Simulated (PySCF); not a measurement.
# Run report: C₇H₁₃ClO, NMR shielding calculation

C₇H₁₃ClO, computed with GIAO HSE06/cc-pVDZ NMR shielding, non-relativistic, gas phase (PySCF 2.14.0).

The geometry comes from this level: GFN2-xTB. Figures and captions count atoms from 1; the log counts them from 0 in places.

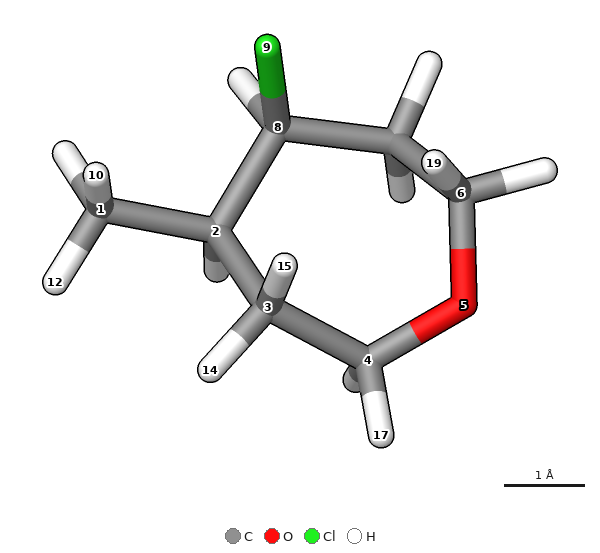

Fig. 1: The structure as given in the input (stick view, seen at a tilt; atoms are numbered from 1 in the order of the input).

### Input
```
{"job": {"xc": "HSE06", "basis": "cc-pVDZ", "scf": {"damp": 0.3}, "kind": "nmr", "pop": false}, "charge": 0, "multiplicity": 1}
C     -2.481537     0.001148     0.044301
C     -1.006368     0.008188    -0.355589
C     -0.311905    -1.274160     0.114591
C      1.001449    -1.552844    -0.617997
O      2.167878    -0.937784    -0.107264
C      2.036700     0.306941     0.538797
C      1.179824     1.351826    -0.184649
C     -0.311603     1.279460     0.134901
Cl    -0.535559     1.478257     1.906052
H     -2.584994    -0.091064     1.122068
H     -2.968238     0.921458    -0.271199
H     -2.992307    -0.836295    -0.424396
H     -0.953797     0.040568    -1.452104
H     -0.980612    -2.112655    -0.088140
H     -0.145082    -1.240037     1.191217
H      0.881246    -1.277233    -1.678611
H      1.225182    -2.623732    -0.578192
H      3.066188     0.669259     0.607984
H      1.659441     0.174528     1.562193
H      1.542042     2.340743     0.103038
H      1.314781     1.245253    -1.263034
H     -0.813139     2.147562    -0.304816
```

The first line tells a small driver script what to run in PySCF; the rest is the geometry in Å.

Machine: 1 CPU thread, shared host.

Run as:
```bash
OMP_NUM_THREADS=1 python <driver script> task.json out
```

### What the program printed
```
damping 0.30 in the first 6 cycles
final grid: 171248 points
cycle   1  E = -809.4073136506  dE =  1.081e+00  |g| = 6.218e-01  |ddm| = 8.322e+00
cycle   2  E = -809.4575108053  dE = -5.020e-02  |g| = 4.310e-01  |ddm| = 1.607e+00
cycle   3  E = -809.4726225340  dE = -1.511e-02  |g| = 3.391e-01  |ddm| = 1.009e+00
cycle   4  E = -809.4796308513  dE = -7.008e-03  |g| = 2.799e-01  |ddm| = 7.773e-01
cycle   5  E = -809.4840150617  dE = -4.384e-03  |g| = 2.361e-01  |ddm| = 6.370e-01
cycle   6  E = -809.4652391427  dE =  1.878e-02  |g| = 3.933e-01  |ddm| = 7.727e-01
cycle   7  E = -809.4189713659  dE =  4.627e-02  |g| = 6.369e-01  |ddm| = 1.254e+00
cycle   8  E = -809.4943249731  dE = -7.535e-02  |g| = 1.289e-02  |ddm| = 7.685e-01
cycle   9  E = -809.4943359447  dE = -1.097e-05  |g| = 1.113e-02  |ddm| = 3.906e-02
cycle  10  E = -809.4943673137  dE = -3.137e-05  |g| = 1.233e-03  |ddm| = 1.850e-02
cycle  11  E = -809.4943676492  dE = -3.355e-07  |g| = 3.901e-04  |ddm| = 2.451e-03
cycle  12  E = -809.4943676982  dE = -4.907e-08  |g| = 6.770e-05  |ddm| = 6.651e-04
cycle  13  E = -809.4943676872  dE =  1.105e-08  |g| = 2.536e-05  |ddm| = 1.367e-04
cycle  14  E = -809.4943676873  dE = -1.569e-10  |g| = 3.226e-06  |ddm| = 4.304e-05
converged SCF energy = -809.4943676873

GIAO shielding tensors (ppm)
atom      isotropic    diamagn.    paramagn.     s11        s22        s33       span
  0 C      175.152     245.543     -70.391    155.480    173.568    196.407     40.928
  1 C      149.486     245.108     -95.623    139.377    150.163    158.917     19.540
  2 C      167.292     248.528     -81.237    147.883    166.622    187.370     39.486
  3 C      129.278     245.354    -116.076    102.344    122.892    162.597     60.253
  4 O      303.135     391.087     -87.952    249.530    280.144    379.730    130.201
  5 C      137.833     245.128    -107.295    107.280    124.865    181.354     74.074
  6 C      160.424     247.857     -87.433    153.571    156.311    171.390     17.819
  7 C      126.626     247.207    -120.581     91.399    129.950    158.530     67.131
  8 Cl     891.570    1148.977    -257.407    764.556    848.982   1061.172    296.616
  9 H       30.175      30.620      -0.445     25.766     30.716     34.044      8.277
 10 H       30.835      29.521       1.314     26.170     28.354     37.980     11.810
 11 H       30.875      29.423       1.452     26.281     28.595     37.750     11.469
 12 H       30.107      33.731      -3.625     26.119     28.930     35.270      9.151
 13 H       30.761      31.648      -0.886     24.448     31.007     36.828     12.380
 14 H       29.565      32.779      -3.214     27.111     29.604     31.979      4.868
 15 H       27.947      31.985      -4.038     23.485     27.720     32.636      9.151
 16 H       27.558      28.514      -0.956     21.870     27.786     33.019     11.148
 17 H       27.942      27.931       0.011     22.048     27.950     33.828     11.780
 18 H       27.097      31.594      -4.497     22.584     28.446     30.261      7.676
 19 H       29.898      29.706       0.192     24.525     28.575     36.595     12.070
 20 H       29.727      31.854      -2.127     26.664     27.186     35.332      8.668
 21 H       27.480      31.881      -4.401     24.095     25.457     32.888      8.793
```

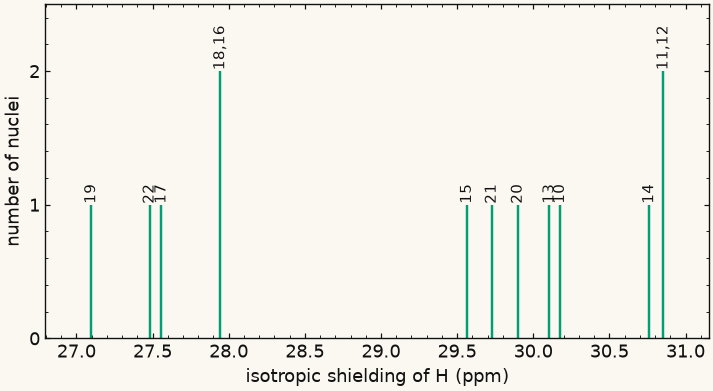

Fig. 2: Isotropic shieldings of the hydrogen nuclei in this fixed geometry, labelled by atom number; shielding grows to the right, so chemical shift grows to the left. The least shielded is H19 (27.1 ppm), the most shielded H12 (30.9 ppm).

### Summary

```csv
quantity,value
outcome,converged
total energy,−809.494368 hartree
HOMO,−6.49 eV
LUMO,0.86 eV
dipole moment,1.94 D
"isotropic shielding, C",126.6 to 175.2 ppm
"isotropic shielding, O",303.1 ppm
"isotropic shielding, Cl",891.6 ppm
"isotropic shielding, H",27.1 to 30.9 ppm
wall time,77 s
peak memory,1.1 GiB
```

Hardware: one thread of AMD EPYC 7B13. The machine was shared with other jobs.
